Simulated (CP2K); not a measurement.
## Core excitations of acrylic acid

Where do the core excitations of acrylic acid lie (O K edge), and which settings decide that?

Calculated with CP2K 2026.2; linear-response TDDFT with core-valence separation, all-electron GAPW.

### Step 1. The starting structure

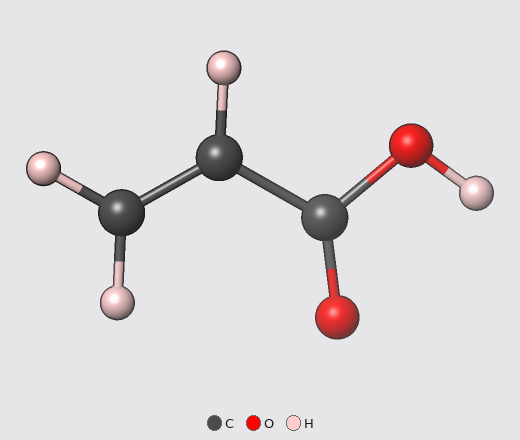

The starting structure, seen tilted (carbon dark grey, oxygen red, hydrogen pink).

Bond lengths: C1–C2 1.339 Å, C2–C3 1.469 Å, C3–O4 1.342 Å, C3–O5 1.215 Å, C1–H6 1.087 Å, C1–H7 1.085 Å, C2–H8 1.083 Å, O4–H9 0.980 Å. Angles: C1–C2–C3 120.6°, C1–C2–H8 121.8°, C3–C2–H8 117.6°, C2–C1–H6 121.6°, C2–C1–H7 120.8°, H6–C1–H7 117.6°, C2–C3–O4 110.0°, C2–C3–O5 127.6°, O4–C3–O5 122.4°, C3–O4–H9 103.6°.

### Step 2. Relaxing the start structure

The start structure is a rough guess, built from the bonding pattern.

Contents of run.inp:

```
&GLOBAL
  PROJECT mol
  RUN_TYPE GEO_OPT
  PRINT_LEVEL LOW
  PREFERRED_DIAG_LIBRARY SCALAPACK
&END GLOBAL
&MOTION
  &GEO_OPT
    OPTIMIZER BFGS
    MAX_ITER 60
    MAX_FORCE 6.0E-4
    MAX_DR 6.0E-3
    RMS_DR 3.0E-3
  &END GEO_OPT
&END MOTION
&FORCE_EVAL
  &DFT
    BASIS_SET_FILE_NAME BASIS_MOLOPT_UZH
    POTENTIAL_FILE_NAME POTENTIAL_UZH
    CHARGE 0
    &MGRID
      CUTOFF 320
      REL_CUTOFF 40
    &END MGRID
    &SCF
      EPS_SCF 1.0E-6
      MAX_SCF 60
    &END SCF
    &XC
      &XC_FUNCTIONAL PBE
      &END XC_FUNCTIONAL
    &END XC
  &END DFT
  &SUBSYS
    &CELL
      ABC 13 13 13
      PERIODIC XYZ
    &END CELL
    &TOPOLOGY
      &CENTER_COORDINATES
      &END CENTER_COORDINATES
    &END TOPOLOGY
    &COORD
      C    -1.552600   -0.200000   -0.225100
      C    -0.446500    0.369000    0.269700
      C     0.882400   -0.150800   -0.079500
      O     1.834100    0.573100    0.530000
      O     1.144100   -1.090400   -0.804800
      H    -1.502300   -1.055500   -0.893700
      H    -2.535200    0.181600    0.031000
      H    -0.492300    1.221300    0.936100
      H     2.668400    0.151800    0.236300
    &END COORD
    &KIND C
      BASIS_SET TZV2P-MOLOPT-PBE-GTH-q4
      POTENTIAL GTH-PBE-q4
    &END KIND
    &KIND O
      BASIS_SET TZV2P-MOLOPT-PBE-GTH-q6
      POTENTIAL GTH-PBE-q6
    &END KIND
    &KIND H
      BASIS_SET TZV2P-MOLOPT-PBE-GTH-q1
      POTENTIAL GTH-PBE-q1
    &END KIND
  &END SUBSYS
&END FORCE_EVAL
```

Started as:

```console
$ OMP_NUM_THREADS=2 cp2k.psmp -i run.inp -o run.out
```

Numbers of over 12 decimals in the logs are rounded to 6 here.

The log of the run:

```text
 [... set-up and first SCF ...]
    17 DIIS/Diag.  0.57E-06    1.2     0.00000037       -51.4807894205 -2.57E-12
  *** SCF run converged in    17 steps ***
  Electronic density on regular grids:        -27.9999999969        0.0000000031
  Core density on regular grids:               27.9999999985       -0.0000000015
  Total charge density on r-space grids:        0.0000000016
  Total charge density g-space grids:           0.0000000016
  Overlap energy of the core charge distribution:               2.37177e-06
[...]
Total charge density on r-space grids:        0.0000001150
  Total charge density g-space grids:           0.0000001150
  Overlap energy of the core charge distribution:               2.14613e-06
  Self energy of the core charge distribution:               -128.703698
  Core Hamiltonian energy:                                     38.091105
  Hartree energy:                                              52.721438
  Exchange-correlation energy:                                -13.591514
  Total energy:                                               -51.482666
 ENERGY| Total FORCE_EVAL ( QS ) energy [hartree]            -51.482666
```

It took 2.9 min on 2 threads of Arm Neoverse V2, shared host; peak memory 1.1 GiB.

The optimisation converged. Bond lengths (Å): C1–C2 1.338, C2–C3 1.483, C3–O4 1.380, C3–O5 1.223, C–H 1.089, O–H 0.980.

### Step 3. O K edge, PBEh(45%), aug-cc-pVDZ

One atom of each bonding pattern is excited: O4 (bonded to C and H) and O5 (bonded to C).

Contents of run.inp:

```
&GLOBAL
  PROJECT mol
  RUN_TYPE ENERGY
  PRINT_LEVEL LOW
  PREFERRED_DIAG_LIBRARY SCALAPACK
&END GLOBAL
&FORCE_EVAL
  &DFT
    BASIS_SET_FILE_NAME EMSL_BASIS_SETS
    POTENTIAL_FILE_NAME POTENTIAL
    AUTO_BASIS RI_XAS MEDIUM
    CHARGE 0
    &MGRID
      CUTOFF 300
      REL_CUTOFF 50
      NGRIDS 5
    &END MGRID
    &QS
      METHOD GAPW
    &END QS
    &POISSON
      PERIODIC NONE
      PSOLVER WAVELET
    &END POISSON
    &SCF
      SCF_GUESS ATOMIC
      EPS_SCF 1.0E-07
      MAX_SCF 60
    &END SCF
    &XC
      &XC_FUNCTIONAL
        &HYB_GGA_XC_PBEH
          _BETA 0.45
        &END HYB_GGA_XC_PBEH
      &END XC_FUNCTIONAL
      &HF
        FRACTION 0.45
        &MEMORY
          MAX_MEMORY 3600
        &END MEMORY
      &END HF
    &END XC
    &XAS_TDP
      &DONOR_STATES
        DEFINE_EXCITED BY_INDEX
        ATOM_LIST 4 5
        STATE_TYPES 1s 1s
        N_SEARCH 5
        LOCALIZE
      &END DONOR_STATES
      TAMM_DANCOFF T
      N_EXCITED 30
      GRID O 150 200
      &KERNEL
        RI_REGION 3
        &XC_FUNCTIONAL
          &HYB_GGA_XC_PBEH
            _BETA 0.45
          &END HYB_GGA_XC_PBEH
        &END XC_FUNCTIONAL
        &EXACT_EXCHANGE
          FRACTION 0.45
        &END EXACT_EXCHANGE
      &END KERNEL
    &END XAS_TDP
    &LOCALIZE
    &END LOCALIZE
  &END DFT
  &SUBSYS
    &CELL
      ABC 14 14 14
      PERIODIC NONE
    &END CELL
    &TOPOLOGY
      &CENTER_COORDINATES
      &END CENTER_COORDINATES
    &END TOPOLOGY
    &COORD
      C    -1.568679   -0.209317   -0.238532
      C    -0.465844    0.359558    0.262311
      C     0.883619   -0.153822   -0.074509
      O     1.861190    0.595978    0.546803
      O     1.143836   -1.106103   -0.797281
      H    -1.493175   -1.067479   -0.907001
      H    -2.560062    0.169531    0.006970
      H    -0.510884    1.218955    0.930957
      H     2.710000    0.192698    0.270281
    &END COORD
    &KIND C
      BASIS_SET aug-cc-pVDZ
      POTENTIAL ALL
    &END KIND
    &KIND O
      BASIS_SET aug-cc-pVDZ
      POTENTIAL ALL
    &END KIND
    &KIND H
      BASIS_SET aug-cc-pVDZ
      POTENTIAL ALL
    &END KIND
  &END SUBSYS
&END FORCE_EVAL
```

The log of the run:

```text
[banner, memory and clock lines left out]
 [... set-up lines ...]
 [... banner ...]
 TOTAL NUMBERS AND MAXIMUM NUMBERS
  Total number of            - Atomic kinds:                                   3
                             - Atoms:                                          9
                             - Shell sets:                                    60
                             - Shells:                                        65
                             - Primitive Cartesian functions:                113
                             - Cartesian basis functions:                    161
                             - Spherical basis functions:                    151
  Maximum angular momentum of the orbital basis functions:                     2
 SCF PARAMETERS         Density guess:                                    ATOMIC
                        max_scf:                                              60
                        max_scf_history:                                       0
                        max_diis:                                              4
                        eps_scf:                                        1.00E-07
                        eps_scf_history:                                0.00E+00
                        eps_diis:                                       1.00E-01
                        eps_eigval:                                     1.00E-05
                        level_shift [a.u.]:                             0.000000
                        Mixing method:                           DIRECT_P_MIXING
                        No outer SCF
 Extrapolation method: initial_guess
 Number of electrons:                                                         38
 Number of occupied orbitals:                                                 19
 Number of molecular orbitals:                                                19
 Number of orbital functions:                                                151
 Number of independent orbital functions:                                    151
 SCF WAVEFUNCTION OPTIMIZATION
  Step     Update method      Time    Convergence         Total energy    Change
     1 P_Mix/Diag. 0.40E+00    8.1     0.62032093      -267.9552665351 -2.68E+02
     2 P_Mix/Diag. 0.40E+00    2.7     0.35184709      -267.3814718620  5.74E-01
     3 P_Mix/Diag. 0.40E+00    2.8     0.18808379      -267.1347738862  2.47E-01
     4 P_Mix/Diag. 0.40E+00    3.1     0.09959543      -267.0245146483  1.10E-01
     5 DIIS/Diag.  0.60E-02    4.0     0.08779957      -266.9724406019  5.21E-02
     6 DIIS/Diag.  0.66E-02    2.9     0.03792032      -266.9151554992  5.73E-02
     7 DIIS/Diag.  0.19E-01    2.6     0.05678062      -266.9142118052  9.44E-04
     8 DIIS/Diag.  0.84E-03    2.6     0.00443564      -266.9152879272 -1.08E-03
     9 DIIS/Diag.  0.39E-03    2.6     0.00122310      -266.9152906567 -2.73E-06
    10 DIIS/Diag.  0.53E-04    2.7     0.00004628      -266.9152910776 -4.21E-07
    11 DIIS/Diag.  0.23E-04    2.7     0.00004498      -266.9152910843 -6.75E-09
    12 DIIS/Diag.  0.27E-04    2.7     0.00001199      -266.9152910851 -7.34E-10
    13 DIIS/Diag.  0.13E-04    2.6     0.00000897      -266.9152910854 -3.38E-10
    14 DIIS/Diag.  0.63E-05    2.6     0.00000278      -266.9152910855 -1.12E-10
    15 DIIS/Diag.  0.46E-05    2.6     0.00000199      -266.9152910855 -9.55E-12
    16 DIIS/Diag.  0.63E-06    2.6     0.00000032      -266.9152910855 -6.71E-12
    17 DIIS/Diag.  0.38E-06    2.6     0.00000037      -266.9152910855 -3.98E-13
    18 DIIS/Diag.  0.48E-06    2.7     0.00000013      -266.9152910855 -3.41E-13
    19 DIIS/Diag.  0.77E-07    2.7     0.00000004      -266.9152910855  2.84E-13
  *** SCF run converged in    19 steps ***
  Electronic density on regular grids:        -28.7105712366        9.2894287634
  Core density on regular grids:               38.0000000000       -0.0000000000
  Hard and soft densities (Lebedev):         -184.7598052703     -175.4703759252
  Total Rho_soft + Rho1_hard - Rho1_soft      -38.0000005817
  Total charge density (r-space):              -0.0000005817
  Total Rho_soft + Rho0_soft (g-space):        -0.0000006524
  Overlap energy of the core charge distribution:               8.42303e-06
  Self energy of the core charge distribution:               -238.800376
  Core Hamiltonian energy:                                    -33.198936
  Hartree energy:                                              80.221950
  Exchange-correlation energy:                                 -8.285111
  Hartree-Fock Exchange energy:                               -15.006095
  GAPW| Exc from hard and soft atomic rho1:                   -11.291613
  GAPW| local Eh = 1 center integrals:                        -40.555118
  Total energy:                                              -266.915291
  !===========================================================================!
  !                              XAS TDP                                      !
  !    Starting TDDFPT driven X-rays absorption spectroscopy calculations     !
  !===========================================================================!
  # Create and initialize the XAS_TDP environment
 LOCALIZE| The spread relative to a set of orbitals is computed
 LOCALIZE| Orbitals to be localized: Those with index between          1 and        5
 LOCALIZE| Spread defined by the Berry phase operator
 LOCALIZE| Optimal unitary transformation generated by Jacobi algorithm
  XAS_TDP| Reference calculation: Restricted Closed-Shell Kohn-Sham
  XAS_TDP| Tamm-Dancoff Approximation (TDA): On
  XAS_TDP| Transition Dipole Representation: VELOCITY
  XAS_TDP| EPS_PGF_XAS: 1.0E-05 (= EPS_PGF_ORB)
  XAS_TDP| EPS_FILTER: 1.0E-10
  XAS_TDP| Radial Grid(s) Info: Kind,  na,  nr
                                   O, 150, 200
  XAS_TDP| RI Region's Radius:  3.00 Ang
  XAS_TDP| XC Kernel Functional(s) used for the kernel:
 [... set-up lines ...]
  XAS_TDP| Exact Exchange Kernel: Yes
  EXACT_EXCHANGE| Scale: 0.450
  EXACT_EXCHANGE| Potential : Coulomb
  EXACT_EXCHANGE| EPS_SCREENING: 1.0E-08
  XAS_TDP| Overlap matrix occupation:  1.00
  # Localizing core orbitals for better identification
    Spread Functional     sum_in -w_i ln(|z_in|^2)    sum_in w_i(1-|z_in|^2)
                          sum_in w_i(1-|z_in|^2)/n
    Initial Spread (Berry) :                 0.6910503220        0.6895910237
                                             0.1379182047
    Localization by iterative Jacobi rotation
    Localization  for spin   1 converged in      2 iterations
    Spread Functional     sum_in -w_i ln(|z_in|^2)    sum_in w_i(1-|z_in|^2)
                          sum_in w_i(1-|z_in|^2)/n
    Total Spread (Berry) :                   0.4022286419        0.4019018740
                                             0.0803803748
  # Diagonalize localized MOs wrt the KS matrix in the subspace of each excited
    atom for better donor state identification.
  # Assign the relevant subset of the    5  lowest energy MOs to excited atoms
                    Associated    Associated        Distance to   MO spread (Ang^2)
  Spin  MO index    atom index     atom kind    MO center (Ang)   -w_i ln(|z_ij|^2)
     1         1             4             O          1.135E-04           1.498E-02
     1         2             5             O          1.299E-04           1.498E-02
  # Integrating the xc kernel on the atomic grids ...
      Excited atom, natoms in RI_REGION:
                 4                    6
                 5                    7
  # Computing the RI 3-center Coulomb integrals ...
  # Computing the RI 3-center Exchange integrals for batch    1(/   1) of 2 atoms of kind: O
  # Start of calculations for donor state of type 1s for atom   4 of kind O
    The following localized MO(s) have been associated with the donor state(s)
    based on the overlap with the components of a minimal STO basis:
                                             Spin   MO index     overlap(sum)
                                                1          1          0.99638
    The next best overlap for spin 1 is 0.00000 for MO with index    1
    Mulliken population analysis retricted to the associated MO(s) yields:
                                                  Spin  MO index     charge
                                                     1         1      0.997
    Calculations done:
    First singlet XAS excitation energy (eV):                530.013963
  # Start of calculations for donor state of type 1s for atom   5 of kind O
    The following localized MO(s) have been associated with the donor state(s)
    based on the overlap with the components of a minimal STO basis:
                                             Spin   MO index     overlap(sum)
                                                1          2          0.99591
    The next best overlap for spin 1 is 0.00000 for MO with index    1
    Mulliken population analysis retricted to the associated MO(s) yields:
                                                  Spin  MO index     charge
                                                     1         2      0.996
    Calculations done:
    First singlet XAS excitation energy (eV):                527.028219
  !===========================================================================!
  !     End of TDDFPT driven X-rays absorption spectroscopy calculations      !
  !===========================================================================!
 ENERGY| Total FORCE_EVAL ( QS ) energy [hartree]           -266.915291
```

Run time: 67 s. Hardware: 2 threads; peak memory 1.8 GiB.

151 basis functions. The leading line of an atom is its first one with 35 % of the strongest within 2.5 eV of its lowest line over the strength cut. The first lines with a strength over 0.0015, states within 0.01 eV together:

```tsv
atom	energy (eV)	states	strength, one atom
O4 (bonded to C and H)	530.01	1	0.0134
	531.42	1	0.0205
	533.31	1	0.0048
	533.94	1	0.0161
	533.96	1	0.0042
	534.06	1	0.0025
	534.34	1	0.0043
O5 (bonded to C)	527.03	1	0.0337
	531.16	1	0.0018
	531.88	1	0.0029
	531.94	1	0.0069
	533.63	1	0.0025
	533.99	1	0.0043
	534.32	1	0.0016
```

On this uncorrected scale the thresholds (GW2X ionisation energy less its shift, from the run below) lie at O4 534.5 and O5 533.0 eV; lines above them are discretised continuum.

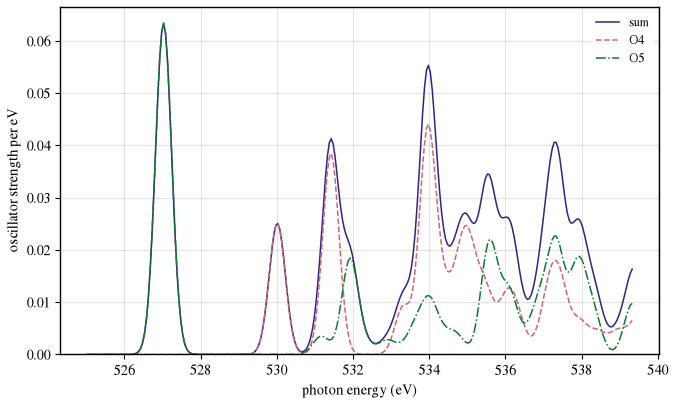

The O K spectrum of all atoms, Gaussian full width 0.5 eV.

### Step 4. GW2X correction, O K edge

Changed: GW2X switched on. The orbitals of the earlier run with this functional and basis are copied in, so most of the SCF is skipped.

run.inp: that of step 3 with these lines changed.

```diff
@@ -25,3 +25,3 @@
     &SCF
-      SCF_GUESS ATOMIC
+      SCF_GUESS RESTART
       EPS_SCF 1.0E-07
@@ -64,2 +64,4 @@
       &END KERNEL
+      &GW2X
+      &END GW2X
     &END XAS_TDP
```

The log of the run:

```text
 [... SCF ...]
 Total energy:                                              -266.915291
 [...]
  # Start of calculations for donor state of type 1s for atom   4 of kind O
    The following localized MO(s) have been associated with the donor state(s)
    based on the overlap with the components of a minimal STO basis:
                                             Spin   MO index     overlap(sum)
                                                1          1          0.99638
    The next best overlap for spin 1 is 0.00000 for MO with index    1
    Mulliken population analysis retricted to the associated MO(s) yields:
                                                  Spin  MO index     charge
                                                     1         1      0.997
    - GW2X correction for donor MO with spin  1 and MO index    1:
                             iteration                convergence (eV)
                                     1                       16.875211
                                     2                        4.313953
                                     3                        0.100340
                                     4                        0.000045
      Final GW2X shift for this donor MO (eV):   5.224966
    Calculations done:
    First singlet XAS excitation energy (eV):                535.238927
    Ionization potentials for XPS (GW2X):                    539.768888
  # Start of calculations for donor state of type 1s for atom   5 of kind O
    The following localized MO(s) have been associated with the donor state(s)
    based on the overlap with the components of a minimal STO basis:
                                             Spin   MO index     overlap(sum)
                                                1          2          0.99591
    The next best overlap for spin 1 is 0.00000 for MO with index    1
    Mulliken population analysis retricted to the associated MO(s) yields:
                                                  Spin  MO index     charge
                                                     1         2      0.996
    - GW2X correction for donor MO with spin  1 and MO index    2:
                             iteration                convergence (eV)
                                     1                       16.316485
                                     2                        5.230243
                                     3                        0.171589
                                     4                        0.000146
      Final GW2X shift for this donor MO (eV):   4.802644
    Calculations done:
    First singlet XAS excitation energy (eV):                531.830859
    Ionization potentials for XPS (GW2X):                    537.785021
  !===========================================================================!
  !     End of TDDFPT driven X-rays absorption spectroscopy calculations      !
  !===========================================================================!
 ENERGY| Total FORCE_EVAL ( QS ) energy [hartree]           -265.679349
```

Wall time 18 s (2 threads); peak memory 1.8 GiB; 30 s of CPU time.

The closing ENERGY line (-265.679 Ha) differs from the SCF total energy (-266.915 Ha); it is printed after the GW2X step and isn't used here.

Against PBEh(45%) in aug-cc-pVDZ, the leading lines move by +5.23 eV (O4, to 535.24) and +4.80 eV (O5, to 531.83).

```tsv
atom	GW2X shift (eV)	core ionisation energy (eV)	leading line (eV)	term value (eV)
O4	5.22	539.77	535.24	4.53
O5	4.80	537.79	531.83	5.96
```

(Continued in part 2 of 2.)

[Banner, clock and machine lines of the logs are left out without a mark of their own.]

[Logs are printed without paths, hosts, clocks, repeated set-up lines and the standing remarks that a program may print on its own settings, such as how far it seeks lower states.]

[Hosts, paths, dates, database ids (printed as entryN), source tags and the programs' standing remarks are cut or masked in the printed files.]
